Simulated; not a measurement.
BNH₄OCl: several calculations on one system

Part 1: Relaxation

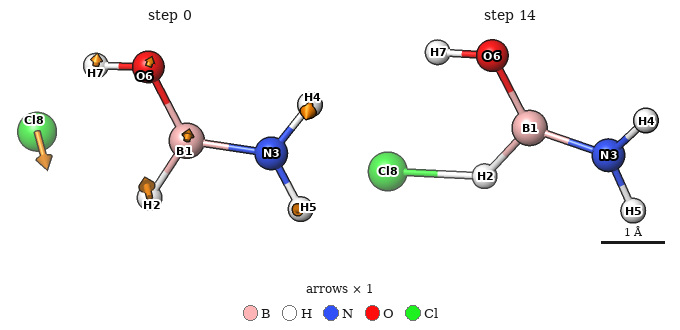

The structure of BNH₄OCl (multiplicity 2) before (left) and after (right) a relaxation, at one scale. The orange arrows give the displacements, at their true length.

A ball-and-stick model, seen at a tilt.

The run was meant to prepare an end point of a later path (reaction) calculation, from a guessed geometry; whether the relaxed structure still is that end point isn't judged here.

These are results of an electronic-structure code, UKS PBE-D4/def2-SVP, not measurements. (collinear spin; force threshold 0.03 eV/Å; at most 50 steps)

> What changed between the two?

The largest move after the best rigid fit is that of Cl8, 0.73 Å. Largest moves by element: Cl 0.73 Å, H 0.51 Å, B 0.23 Å, O 0.19 Å, N 0.07 Å. Among the contacts that change: H2–Cl8 2.564 → 1.752 Å, B1–Cl8 3.136 → 2.875 Å, B1–H2 1.214 → 1.330 Å, B1–N3 1.414 → 1.397 Å. Among the angles between lasting bonds that change: H2–B1–O6 120.9° → 114.4°, N3–B1–O6 121.2° → 126.8°. The energy falls by 0.234 eV in 13 accepted moves (14 points after the start). The largest force component goes from 0.66 to 0.023 eV/Å. The line search rejected the trial step at point 5 of the run, counted from 0. The run took 16 s on 2 threads of Intel(R) Xeon(R) 6975P-C (Granite Rapids) (shared host), peak memory 0.18 GiB.

Limits of the set-up: the start holds two separate molecules, 2.3 Å apart at their closest, whose relative position is a soft coordinate.

Part 2: Relaxation

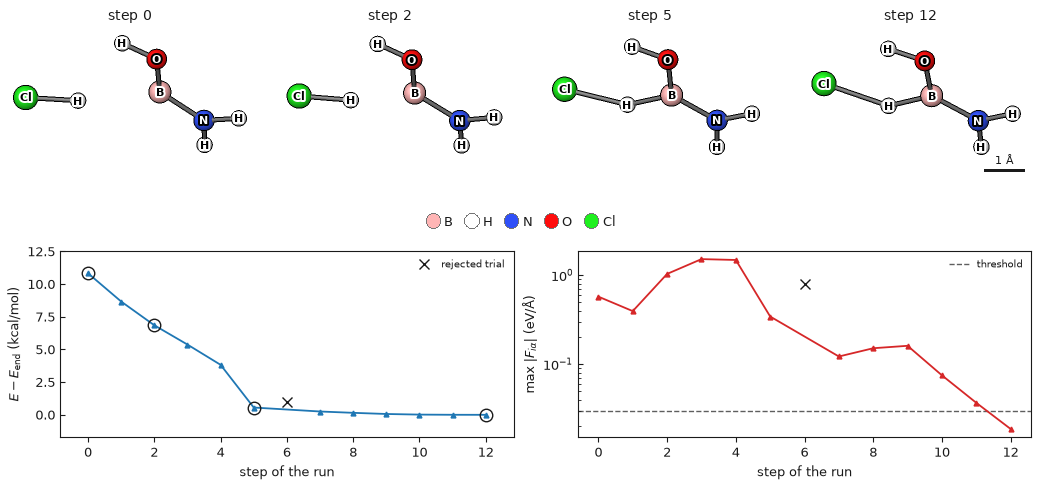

Frames of a relaxation of BNH$_{4}$OCl (multiplicity 2), marked on the history of the run. Style: ball-and-stick. Shown from a free direction.

The run was meant to prepare an end point of a later path (reaction) calculation, from a guessed geometry; whether the relaxed structure still is that end point isn't judged here.

The calculation used an electronic-structure code, UKS PBE-D4/def2-SVP. Settings: collinear spin; force threshold 0.03 eV/Å; at most 50 steps.

Q: Describe the path.

A: The largest move after the best rigid fit is that of an H atom, 0.85 Å. By element the largest moves are H 0.85 Å, Cl 0.72 Å, O 0.35 Å, B 0.25 Å, N 0.16 Å. Near-neighbour distances that change, for instance: B–H 2.378 → 1.330 Å, B–Cl 3.666 → 2.872 Å, Cl–H 1.353 → 1.748 Å, H–O 0.972 → 0.980 Å. New bonds form, among them: B–H (2.38 → 1.33 Å). Bond angles that change, for instance: B–O–H 113.5° → 109.4°. After 11 accepted moves (12 points after the start) the energy has fallen by 10.8 kcal/mol. Largest force component: 0.58 eV/Å at the start, 0.019 eV/Å at the end. The line search rejected the trial step at point 6 of the run, counted from 0. From step 0 to 2: an H atom moves most (0.38 Å), energy −3.98 kcal/mol. From step 2 to 5: an H atom moves most (0.48 Å), energy −6.30 kcal/mol. From step 5 to 12: the Cl atom moves most (0.28 Å), energy −0.56 kcal/mol.

| step | E − E(0), kcal/mol | largest force component, eV/Å | note |
| --- | --- | --- | --- |
| 0 | 0.00 | 0.5752 |  |
| 1 | -2.16 | 0.3956 |  |
| 2 | -3.98 | 1.0358 |  |
| 3 | -5.46 | 1.5188 |  |
| 4 | -7.01 | 1.4854 |  |
| 5 | -10.27 | 0.3442 |  |
| 6 | -9.81 | 0.7984 | rejected |
| 7 | -10.58 | 0.1223 |  |
| 8 | -10.68 | 0.1515 |  |
| 9 | -10.77 | 0.1613 |  |
| 10 | -10.82 | 0.0751 |  |
| 11 | -10.83 | 0.0369 |  |
| 12 | -10.83 | 0.0188 |  |

Limits of the set-up: the start holds two separate molecules, 2.4 Å apart at their closest, whose relative position is a soft coordinate.

Part 3: Path

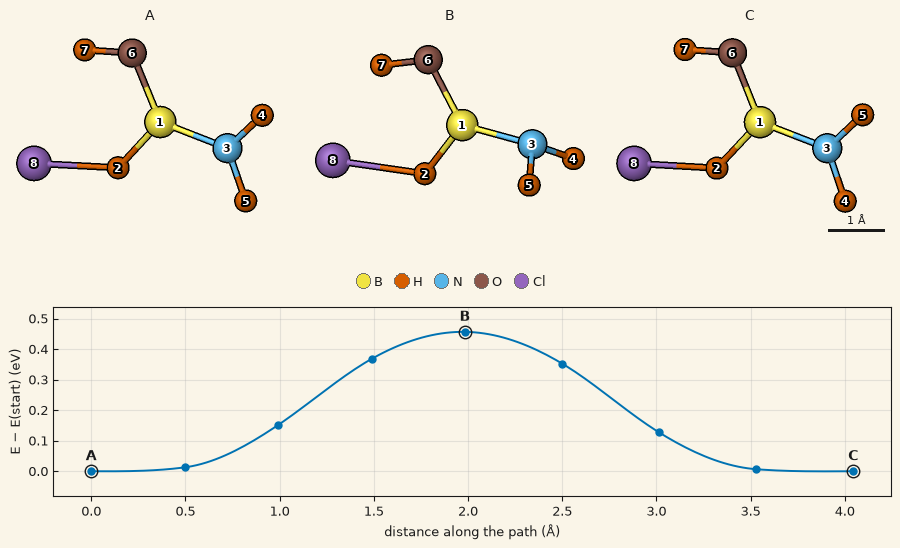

NEB run on BNH$_{4}$OCl (multiplicity 2). Images are numbered from 0 (start) to 8 (end). Frames A to C are images 0, 4, 8. The picture is a ball-and-stick view, seen at a tilt.

All numbers below come from UKS PBE-D4/def2-SVP. Run with 7 movable images; climbing image; force threshold 0.05 eV/Å; iteration limit 60; starting path through a guess of the saddle point.

Read off the barrier and say what moves.

Answer. The two ends have the same energy, and the highest point, image 4, lies 0.46 eV above the start. No bond forms or breaks between the ends. Among the angles between lasting bonds that change up to the highest image: B1–N3–H5 123.3° → 114.5°, B1–N3–H4 122.1° → 114.9°. The band is converged. At the top, the vibrational analysis gives one imaginary mode (388i cm⁻¹), as a transition state must have.
